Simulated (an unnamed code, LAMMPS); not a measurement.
# Charge trapping in amorphous 63SiO2-37Rb2O (mol %) (105 atoms), part 2 of 4

Aim: add and remove one electron in amorphous 63SiO2-37Rb2O (mol %) (105 atoms), with atoms held and relaxed, and read trapping energy and localisation.

unnamed code; Kohn-Sham DFT, RPBE, PAW (set soft_2), plane waves.

The cell: 22 Si, 26 Rb and 57 O. The quench rate of 100 K/ps is many orders above laboratory rates. The network of bonds at the start is that of the classical potential that made the cell. Only the Γ point is sampled, in a cell whose shortest periodic width is 12 Å.

So far. Step 2 (Single point at the start): The r.m.s. force at the start is 0.67 eV/Å.

### Step 3. Relaxation

With the cell held, the atoms are moved downhill towards a nearby minimum.

File input.yaml:

```yaml
crystal:
  lattice:
    - [11.98206, 0.0, 0.0]
    - [0.0, 11.98206, 0.0]
    - [0.0, 0.0, 11.98206]
  atoms:
    [... the 105 atom lines of step 2 ...]
kpoints:
  mp_grid: { grid: [1, 1, 1] }
hamiltonian:
  xc: rpbe
scf:
  occupations: { method: fixed }
output:
  forces: true
relax:
  f_tol: 0.05
  max_steps: 120
```

Launch:

```bash
dft run input.yaml --threads 4 --pin off --max-ram 8192MiB --backend cpu --events-out ev --progress --plain --runs-dir out
```

Numbers of over 12 decimals in the logs are rounded to 6 here.

Log:

```text
[...]
Crystal: 105 atoms, lattice volume = 1720.262 Å³
Basis set: ecut = 420 eV, 33401 PW (Γ), exchange–correlation on 162×162×162 points (8 copies of the dense FFT grid, shifted against one another)
Bands: 437, of which v1, the nominal top of the filled ones, is band 332 counted from 1 (331 counted from 0)
Symmetry: 1 space group operations
[...]
k-points: 1
[...]
SCF iter   1: F=—  HF=-131716.545645 eV  |F-HF|=—  |Δ(HF+E_count)|=         —  Δρ=3.97e-3  dr2=3.47e-1  ethr=1.77e-3  ⟨swp⟩=5.0  Hψ=1467  notcnv=0  defer=103
[...]
SCF iter   6: F=-131716.508583 eV  HF=-131716.508584 eV  |F-HF|=1.64e-7  |Δ(HF+E_count)|=   4.24e-5  Δρ=3.82e-5  dr2=2.70e-5  ethr=9.41e-9  ⟨swp⟩=3.0  Hψ=1449  notcnv=0
SCF 1 converged in 6 iterations: F = -131716.508583 eV  dr2 = 2.70e-5
[...]
relax step   1: F+E_penalty+E_count = -131716.50858336 eV  Δ(F+E_penalty+E_count) = +0.000e0 eV  max|allowed force component| = 2.113e0 eV/Å  Δτ_max = 0.0000 Å  (6 SCF iters, dr2 threshold 6.25e-5 eV, accepted)
[... from here on, the SCF cycles and remarks between the steps are left out ...]
relax step   2: F+E_penalty+E_count = -131719.64345132 eV  Δ(F+E_penalty+E_count) = -3.135e0 eV  max|allowed force component| = 1.525e0 eV/Å  Δτ_max = 0.1950 Å  (7 SCF iters, dr2 threshold 1.00e-4 eV, accepted)
relax step   3: F+E_penalty+E_count = -131721.22330218 eV  Δ(F+E_penalty+E_count) = -1.580e0 eV  max|allowed force component| = 8.548e-1 eV/Å  Δτ_max = 0.1995 Å  (7 SCF iters, dr2 threshold 1.00e-4 eV, accepted)
relax step   4: F+E_penalty+E_count = -131721.85906056 eV  Δ(F+E_penalty+E_count) = -6.358e-1 eV  max|allowed force component| = 5.478e-1 eV/Å  Δτ_max = 0.2000 Å  (7 SCF iters, dr2 threshold 1.00e-4 eV, accepted)
relax step   5: F+E_penalty+E_count = -131722.30652700 eV  Δ(F+E_penalty+E_count) = -4.475e-1 eV  max|allowed force component| = 2.911e-1 eV/Å  Δτ_max = 0.1941 Å  (7 SCF iters, dr2 threshold 9.42e-5 eV, accepted)
relax step   6: F+E_penalty+E_count = -131722.54108122 eV  Δ(F+E_penalty+E_count) = -2.346e-1 eV  max|allowed force component| = 2.487e-1 eV/Å  Δτ_max = 0.2000 Å  (7 SCF iters, dr2 threshold 2.39e-5 eV, accepted)
relax step   7: F+E_penalty+E_count = -131722.67686009 eV  Δ(F+E_penalty+E_count) = -1.358e-1 eV  max|allowed force component| = 3.032e-1 eV/Å  Δτ_max = 0.1923 Å  (7 SCF iters, dr2 threshold 1.75e-5 eV, accepted)
relax step   8: F+E_penalty+E_count = -131722.77903569 eV  Δ(F+E_penalty+E_count) = -1.022e-1 eV  max|allowed force component| = 2.964e-1 eV/Å  Δτ_max = 0.1934 Å  (7 SCF iters, dr2 threshold 6.71e-5 eV, accepted)
relax step   9: F+E_penalty+E_count = -131722.93927246 eV  Δ(F+E_penalty+E_count) = -1.602e-1 eV  max|allowed force component| = 4.035e-1 eV/Å  Δτ_max = 0.1935 Å  (7 SCF iters, dr2 threshold 8.39e-5 eV, accepted)
relax step  10: F+E_penalty+E_count = -131723.11700617 eV  Δ(F+E_penalty+E_count) = -1.777e-1 eV  max|allowed force component| = 3.170e-1 eV/Å  Δτ_max = 0.1948 Å  (6 SCF iters, dr2 threshold 1.00e-4 eV, accepted)
relax step  11: F+E_penalty+E_count = -131723.30891477 eV  Δ(F+E_penalty+E_count) = -1.919e-1 eV  max|allowed force component| = 3.343e-1 eV/Å  Δτ_max = 0.2000 Å  (7 SCF iters, dr2 threshold 6.21e-5 eV, accepted)
relax step  12: F+E_penalty+E_count = -131723.52760239 eV  Δ(F+E_penalty+E_count) = -2.187e-1 eV  max|allowed force component| = 3.086e-1 eV/Å  Δτ_max = 0.1953 Å  (7 SCF iters, dr2 threshold 6.90e-5 eV, accepted)
relax step  13: F+E_penalty+E_count = -131723.70088118 eV  Δ(F+E_penalty+E_count) = -1.733e-1 eV  max|allowed force component| = 3.122e-1 eV/Å  Δτ_max = 0.1952 Å  (6 SCF iters, dr2 threshold 8.11e-5 eV, accepted)
relax step  14: F+E_penalty+E_count = -131723.86289219 eV  Δ(F+E_penalty+E_count) = -1.620e-1 eV  max|allowed force component| = 3.479e-1 eV/Å  Δτ_max = 0.2000 Å  (6 SCF iters, dr2 threshold 8.30e-5 eV, accepted)
relax step  15: F+E_penalty+E_count = -131724.04575937 eV  Δ(F+E_penalty+E_count) = -1.829e-1 eV  max|allowed force component| = 3.613e-1 eV/Å  Δτ_max = 0.1950 Å  (6 SCF iters, dr2 threshold 1.00e-4 eV, accepted)
relax step  16: F+E_penalty+E_count = -131724.17126859 eV  Δ(F+E_penalty+E_count) = -1.255e-1 eV  max|allowed force component| = 3.809e-1 eV/Å  Δτ_max = 0.1970 Å  (7 SCF iters, dr2 threshold 1.00e-4 eV, accepted)
relax step  17: F+E_penalty+E_count = -131724.36773562 eV  Δ(F+E_penalty+E_count) = -1.965e-1 eV  max|allowed force component| = 3.484e-1 eV/Å  Δτ_max = 0.2000 Å  (7 SCF iters, dr2 threshold 1.00e-4 eV, accepted)
relax step  18: F+E_penalty+E_count = -131724.50549917 eV  Δ(F+E_penalty+E_count) = -1.378e-1 eV  max|allowed force component| = 2.319e-1 eV/Å  Δτ_max = 0.2000 Å  (6 SCF iters, dr2 threshold 1.00e-4 eV, accepted)
relax step  19: F+E_penalty+E_count = -131724.53749420 eV  Δ(F+E_penalty+E_count) = -3.200e-2 eV  max|allowed force component| = 1.769e-1 eV/Å  Δτ_max = 0.1040 Å  (7 SCF iters, dr2 threshold 2.38e-5 eV, accepted)
relax step  20: F+E_penalty+E_count = -131724.63784679 eV  Δ(F+E_penalty+E_count) = -1.004e-1 eV  max|allowed force component| = 2.474e-1 eV/Å  Δτ_max = 0.2000 Å  (7 SCF iters, dr2 threshold 1.39e-5 eV, accepted)
relax step  21: F+E_penalty+E_count = -131724.67153369 eV  Δ(F+E_penalty+E_count) = -3.369e-2 eV  max|allowed force component| = 2.594e-1 eV/Å  Δτ_max = 0.2000 Å  (7 SCF iters, dr2 threshold 3.56e-5 eV, accepted)
relax step  22: F+E_penalty+E_count = -131724.71772543 eV  Δ(F+E_penalty+E_count) = -4.619e-2 eV  max|allowed force component| = 2.011e-1 eV/Å  Δτ_max = 0.1072 Å  (6 SCF iters, dr2 threshold 6.73e-5 eV, accepted)
relax step  23: F+E_penalty+E_count = -131724.80313464 eV  Δ(F+E_penalty+E_count) = -8.541e-2 eV  max|allowed force component| = 3.535e-1 eV/Å  Δτ_max = 0.2000 Å  (7 SCF iters, dr2 threshold 2.43e-5 eV, accepted)
relax step  24: F+E_penalty+E_count = -131724.90939955 eV  Δ(F+E_penalty+E_count) = -1.063e-1 eV  max|allowed force component| = 4.473e-1 eV/Å  Δτ_max = 0.1952 Å  (6 SCF iters, dr2 threshold 7.51e-5 eV, accepted)
[...]
relax step  29: F+E_penalty+E_count = -131725.12207157 eV  Δ(F+E_penalty+E_count) = -1.537e-2 eV  max|allowed force component| = 1.502e-1 eV/Å  Δτ_max = 0.0467 Å  (6 SCF iters, dr2 threshold 1.53e-5 eV, accepted)
relax step  30: F+E_penalty+E_count = -131725.14911056 eV  Δ(F+E_penalty+E_count) = -2.704e-2 eV  max|allowed force component| = 1.555e-1 eV/Å  Δτ_max = 0.2000 Å  (7 SCF iters, dr2 threshold 1.43e-5 eV, accepted)
relax step  31: F+E_penalty+E_count = -131725.17379657 eV  Δ(F+E_penalty+E_count) = -2.469e-2 eV  max|allowed force component| = 4.243e-1 eV/Å  Δτ_max = 0.1923 Å  (7 SCF iters, dr2 threshold 1.54e-5 eV, accepted)
relax step  32: F+E_penalty+E_count = -131725.20481611 eV  Δ(F+E_penalty+E_count) = -3.102e-2 eV  max|allowed force component| = 5.424e-1 eV/Å  Δτ_max = 0.1769 Å  (6 SCF iters, dr2 threshold 1.00e-4 eV, accepted)
relax step  33: F+E_penalty+E_count = -131725.24762054 eV  Δ(F+E_penalty+E_count) = -4.280e-2 eV  max|allowed force component| = 4.702e-1 eV/Å  Δτ_max = 0.1472 Å  (6 SCF iters, dr2 threshold 1.00e-4 eV, accepted)
relax step  34: F+E_penalty+E_count = -131725.31778514 eV  Δ(F+E_penalty+E_count) = -7.016e-2 eV  max|allowed force component| = 2.072e-1 eV/Å  Δτ_max = 0.2000 Å  (6 SCF iters, dr2 threshold 1.00e-4 eV, accepted)
relax step  35: F+E_penalty+E_count = -131725.31103550 eV  Δ(F+E_penalty+E_count) = +6.750e-3 eV  max|allowed force component| = 2.202e-1 eV/Å  Δτ_max = 0.1625 Å  (7 SCF iters, dr2 threshold 8.34e-6 eV, rejected (line search))
relax step  36: F+E_penalty+E_count = -131725.34359141 eV  Δ(F+E_penalty+E_count) = -2.581e-2 eV  max|allowed force component| = 1.141e-1 eV/Å  Δτ_max = 0.0812 Å  (9 SCF iters, accepted)
relax step  37: F+E_penalty+E_count = -131725.36671357 eV  Δ(F+E_penalty+E_count) = -2.312e-2 eV  max|allowed force component| = 7.719e-2 eV/Å  Δτ_max = 0.0976 Å  (7 SCF iters, dr2 threshold 2.53e-6 eV, accepted)
relax step  38: F+E_penalty+E_count = -131725.38270399 eV  Δ(F+E_penalty+E_count) = -1.599e-2 eV  max|allowed force component| = 1.456e-1 eV/Å  Δτ_max = 0.1474 Å  (9 SCF iters, accepted)
relax step  39: F+E_penalty+E_count = -131725.39212844 eV  Δ(F+E_penalty+E_count) = -9.424e-3 eV  max|allowed force component| = 2.016e-1 eV/Å  Δτ_max = 0.1714 Å  (7 SCF iters, dr2 threshold 9.69e-6 eV, accepted)
relax step  40: F+E_penalty+E_count = -131725.33073278 eV  Δ(F+E_penalty+E_count) = +6.140e-2 eV  max|allowed force component| = 4.295e-1 eV/Å  Δτ_max = 0.2000 Å  (7 SCF iters, dr2 threshold 4.06e-5 eV, rejected (line search))
relax step  41: F+E_penalty+E_count = -131725.41975149 eV  Δ(F+E_penalty+E_count) = -2.762e-2 eV  max|allowed force component| = 4.951e-2 eV/Å  Δτ_max = 0.1000 Å  (10 SCF iters, accepted)
relax step  42: F+E_penalty+E_count = -131725.42382809 eV  Δ(F+E_penalty+E_count) = -4.077e-3 eV  max|allowed force component| = 5.849e-2 eV/Å  Δτ_max = 0.0975 Å  (9 SCF iters, accepted)
relax step  43: F+E_penalty+E_count = -131725.41635189 eV  Δ(F+E_penalty+E_count) = +7.476e-3 eV  max|allowed force component| = 6.909e-2 eV/Å  Δτ_max = 0.1500 Å  (9 SCF iters, rejected (line search))
relax step  44: F+E_penalty+E_count = -131725.42848656 eV  Δ(F+E_penalty+E_count) = -4.658e-3 eV  max|allowed force component| = 5.520e-2 eV/Å  Δτ_max = 0.0649 Å  (9 SCF iters, accepted)
relax step  45: F+E_penalty+E_count = -131725.42784920 eV  Δ(F+E_penalty+E_count) = +6.374e-4 eV  max|allowed force component| = 4.399e-2 eV/Å  Δτ_max = 0.0750 Å  (7 SCF iters, dr2 threshold 2.71e-6 eV, rejected (line search))
relax step  46: F+E_penalty+E_count = -131725.43129733 eV  Δ(F+E_penalty+E_count) = -2.811e-3 eV  max|allowed force component| = 2.777e-2 eV/Å  Δτ_max = 0.0366 Å  (9 SCF iters, accepted)
SCF converged after 9 iterations
Free energy (F): -131725.431297 eV
[...]
Internal energy: -131725.431297 eV  (E = F + TS)
E sigma→0 (E₀):  -131725.431297 eV
Fermi energy:    5.663745 eV
[...]
Σ components = -131725.431297   (vs F -131725.431297, Δ=0.00e0)
--- Forces (eV/Å), atoms counted from 1 ---
  atom   1  Si    -0.00192574    -0.00679200    -0.00689028
  atom   2  Si    -0.00245127    -0.00401558     0.00741936
  atom   3  Si    -0.00319818    -0.00335862     0.00211864
  atom   4  Si    -0.00361653     0.00826100    -0.00011937
[...]
atom 105  O      0.00194666    -0.00099374    -0.00336236
  max |Σ_I F_I| component: 4.36e-5 eV/Å
--- Relaxed structure (46 steps of the walk, 42 accepted, 0 SCFs on fresh bases) ---
  F+E_penalty+E_count = -131725.43129733 eV   max|allowed force component| = 2.777e-2 eV/Å
  atoms:
    - { symbol: Si, position: [0.574223, 0.196148, 0.104143] }
    - { symbol: Si, position: [0.782848, 0.405304, 0.883914] }
    - { symbol: Si, position: [0.586735, 0.075885, 0.863551] }
    - { symbol: Si, position: [0.842554, 0.031046, 0.769298] }
[...]
- { symbol: O, position: [0.323564, 0.831985, 0.423773] }
```

Wall time 8.5 min (4 threads of AMD EPYC 7R43, shared host); peak memory 2.1 GiB.

The relaxation converged after 46 steps, 8.92 eV below its start, with a largest force component of 0.028 eV/Å.

### Step 4. Single point at the relaxed geometry

The electronic structure is read at the final geometry, in a run of its own.

File input.yaml:

```yaml
crystal:
  lattice:
    - [11.98206, 0.0, 0.0]
    - [0.0, 11.98206, 0.0]
    - [0.0, 0.0, 11.98206]
  atoms:
    - { symbol: Si, position: [0.57422, 0.19615, 0.10414] }
    - { symbol: Si, position: [0.78285, 0.4053, 0.88391] }
    - { symbol: Si, position: [0.58674, 0.07588, 0.86355] }
    - { symbol: Si, position: [0.84255, 0.03105, 0.7693] }
    - { symbol: Si, position: [0.59031, 0.71427, 0.60814] }
    - { symbol: Si, position: [0.15594, 0.28891, 0.91173] }
    [... 93 atom lines left out ...]
    - { symbol: O, position: [0.27445, 0.34701, 0.15576] }
    - { symbol: O, position: [0.05491, 0.45424, 0.24767] }
    - { symbol: O, position: [0.93165, 0.07709, 0.8675] }
    - { symbol: O, position: [0.18008, 0.31742, 0.32884] }
    - { symbol: O, position: [0.26781, 0.17023, 0.4696] }
    - { symbol: O, position: [0.32356, 0.83198, 0.42377] }
kpoints:
  mp_grid: { grid: [1, 1, 1] }
hamiltonian:
  xc: rpbe
scf:
  occupations: { method: fixed }
output:
  forces: true
  stress: true
  populations: true
  dos:
    method: { smearing: { sigma: 0.08 } }
    de: 0.1
    projected: { site_lists: { O: [O], Rb: [Rb], Si: [Si] } }
  eigenvalues: true
  write_density: true
  write_potential: true
  volumetric_format: npy
```

Log:

```text
[...]
Crystal: 105 atoms, lattice volume = 1720.262 Å³
Basis set: ecut = 420 eV, 33401 PW (Γ), exchange–correlation on 162×162×162 points (8 copies of the dense FFT grid, shifted against one another)
Bands: 437, of which v1, the nominal top of the filled ones, is band 332 counted from 1 (331 counted from 0)
Symmetry: 1 space group operations
[...]
k-points: 1
[...]
SCF iter   1: F=—  HF=-131725.461324 eV  |F-HF|=—  |Δ(HF+E_count)|=         —  Δρ=4.03e-3  dr2=3.46e-1  ethr=1.77e-3  ⟨swp⟩=5.0  Hψ=1617  notcnv=0  defer=103
[...]
SCF iter  10: F=-131725.431292 eV  HF=-131725.431292 eV  |F-HF|=3.78e-9  |Δ(HF+E_count)|=   6.40e-9  Δρ=1.26e-6  dr2=2.31e-8  ethr=1.51e-11  ⟨swp⟩=22.0  Hψ=4411  notcnv=0
SCF 1 converged in 10 iterations: F = -131725.431292 eV  dr2 = 2.31e-8
[...]
SCF converged after 10 iterations
Free energy (F): -131725.431292 eV
[...]
Internal energy: -131725.431292 eV  (E = F + TS)
E sigma→0 (E₀):  -131725.431292 eV
Fermi energy:    5.663645 eV
[...]
--- Forces (eV/Å), atoms counted from 1 ---
  atom   1  Si    -0.00123673    -0.00718459    -0.00396698
  atom   2  Si    -0.00394714    -0.00109566     0.01041063
  atom   3  Si    -0.00703922    -0.00179604     0.00213882
  atom   4  Si    -0.00154098     0.00739175    -0.00360191
  atom   5  Si    -0.00264994     0.01105643     0.00726971
  atom   6  Si     0.01255357     0.00334225    -0.00646674
  atom   7  Si    -0.01129275     0.00068789     0.00891493
  atom   8  Si    -0.01027875     0.02543158     0.00340005
  atom   9  Si    -0.00913576    -0.00310982    -0.00648068
  atom  10  Si    -0.00671223    -0.00056817    -0.00758150
  atom  11  Si     0.01696258    -0.00164946     0.00861932
  atom  12  Si     0.00155439    -0.00340685    -0.00076102
  atom  13  Si    -0.00638103     0.00251716    -0.01604060
  atom  14  Si    -0.00333754    -0.00025372    -0.00046772
[...]
atom 104  O     -0.00049327     0.00378917    -0.00357741
  atom 105  O      0.00215288    -0.00082977    -0.00120136
  max |Σ_I F_I| component: 4.01e-5 eV/Å
--- Stress (GPa, compression-positive) ---
        5.251520      -0.626911      -0.053817
       -0.626911       6.191208      -0.448283
       -0.053819      -0.448283       6.627544
  P = ⅓ Tr σ = 6.0234 GPa (60.234 kbar)
--- Band table (eV) ---
[...]
--- Löwdin populations: 105 sites ---
  site symbol       q [e]
     0     Si      2.2979
     1     Si      2.2595
     2     Si      2.4202
[...]
104      O      7.0284
  spilling = 0.010719 (of n_electrons = 664.000000)
```

Run time: 28 s. Hardware: 4 threads; peak memory 2.4 GiB; 1.8 min of CPU time.

The run gave:

```
free energy                                      : -131725.4313 eV
free energy per atom                             : -1254.5279 eV/atom
SCF cycles                                       : 10
pressure                                         : 6.023 GPa
r.m.s. force component                           : 0.00585 eV/Å
longest force                                    : 0.02764 eV/Å
Fermi energy                                     : 5.664 eV
gap (highest filled to lowest empty level) : 2.723 eV
spilling of the projection                       : 0.01072
```

Löwdin charges by element and coordination (they lack the spilled electrons, 0.068 e an atom on average):

```
element  coordination  atoms  mean charge (e)  spread   least    most
      O           all     57           -0.908  0.0947   -1.07  -0.794
      O             2      1           -0.801       0  -0.801  -0.801
      O             3      9           -0.813  0.0125  -0.831  -0.794
      O             4     16           -0.845  0.0562   -1.00  -0.795
      O             5     11           -0.903  0.0775   -1.03  -0.832
      O             6     20            -1.01  0.0409   -1.07  -0.875
     Rb           all     26            0.888  0.0091   0.870   0.908
     Rb             5      4            0.882  0.0099   0.870   0.897
     Rb             6      4            0.883  0.0044   0.878   0.890
     Rb             7      9            0.886  0.0063   0.878   0.897
     Rb             8      9            0.895  0.0083   0.879   0.908
     Si           all     22             1.63  0.0768    1.48    1.75
     Si             4     21             1.63  0.0782    1.48    1.75
     Si             5      1             1.59       0    1.59    1.59
```

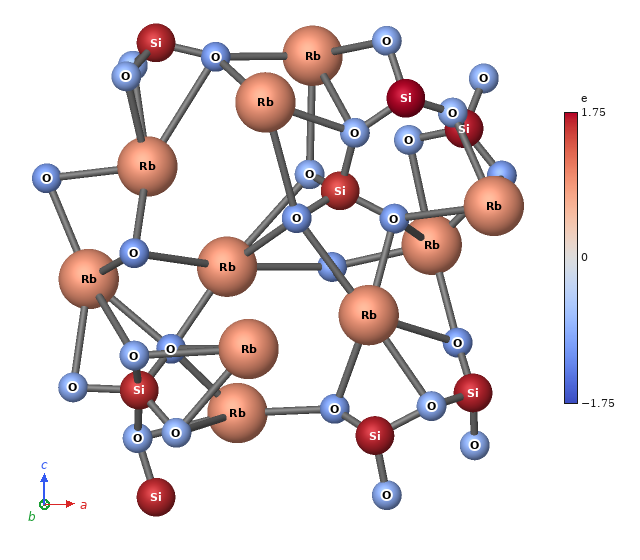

Atoms coloured by Löwdin charge. Drawn is a slice 5 Å thick, seen along the normal of the ac plane.

Density of states as counts of states in windows of 1 eV (from the Fermi level), total and the larger projections:

```
from (eV)  to (eV)  total   O p  Rb p  Si p   O s
      -18      -17   31.9   0.7   0.2   3.5  24.6
      -17      -16   19.7   0.2   0.2   2.7  15.9
      -16      -15    2.4   0.0   0.0   0.3   2.0
      -15      -12    0.0   0.0   0.0   0.0   0.0
      -12      -11    1.9   0.0   1.8   0.0   0.0
      -11      -10   61.6   3.8  55.4   0.5   0.4
      -10       -9  104.3   7.7  92.4   1.1   0.8
       -9       -8   12.4   8.1   0.7   1.2   0.6
       -8       -7   17.4  12.5   0.4   2.7   0.5
       -7       -6   18.4  13.9   0.3   3.3   0.3
       -6       -5   16.6  12.9   0.2   1.9   0.9
       -5       -4   43.1  35.2   0.5   3.4   2.2
       -4       -3   62.0  53.9   0.8   3.1   1.9
       -3       -2   52.4  47.6   0.6   1.6   0.9
       -2       -1   71.3  65.5   0.9   2.0   0.4
       -1        0   34.9  33.1   0.4   0.3   0.1
        0        1    1.8   1.7   0.0   0.0   0.0
        1        2    0.0   0.0   0.0   0.0   0.0
        2        3    2.0   0.1   0.0   0.0   0.1
        3        4    2.0   0.1   0.0   0.0   0.3
        4        5    7.8   0.4   0.1   0.3   0.5
```

The curve was stored every 0.100 eV, coarse against its broadening of 0.08 eV, so these counts are rough.

With fixed occupations the program's Fermi level is the highest filled level; weight inside the gap is the broadening of levels at its edges.

Between -26 and -18 eV lie 103 more states.

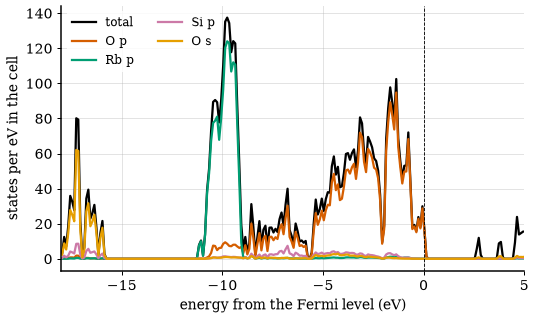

Total and projected density of states, with the broadening of the input.

The levels nearest the highest filled one (over half full), pooled over k-points and spins:

```
level less the highest filled one (eV)  occupation
                                -0.440           2
                                -0.294           2
                                -0.244           2
                                -0.105           2
                               -0.0401           2
                                     0           2
                                  2.72           0
                                  3.79           0
                                  4.61           0
                                  4.65           0
                                  4.81           0
                                  4.94           0
```

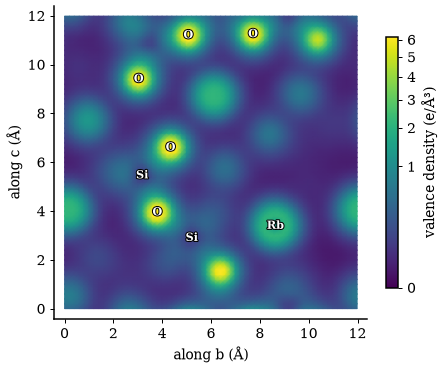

Valence density in the bc plane at fractional x = 0.183, with atoms of Si and Rb and O within 0.2 Å of it. It is the smooth field of the valence electrons, not physical close to the nuclei. The colour scale is stretched toward low values.

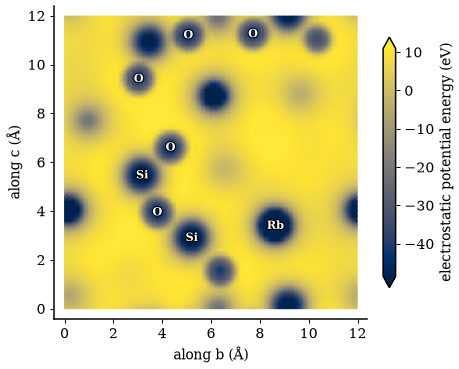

Electrostatic potential energy in the bc plane at fractional x = 0.183, with atoms of Si and Rb and O within 0.2 Å of it. With pseudopotentials it is smooth inside the atoms' cores, unlike the true potential.

Between filled and empty levels lie 2.72 eV (at Γ alone); a semilocal functional tends to put such gaps too low. In a disordered cell it changes from sample to sample, and tail or defect levels can set it. Mean Löwdin charges: O -0.91, Rb +0.89, Si +1.63 e (they miss 1.1 % of the electrons, so they add up to more than the cell's charge).

(Continued in part 3 of 4.)

[Logs are printed without paths, hosts, clocks, repeated set-up lines and the standing remarks that a program may print on its own settings, such as how far it seeks lower states.]

[Hosts, paths, dates, database ids (printed as entryN), source tags and the programs' standing remarks are cut or masked in the printed files.]
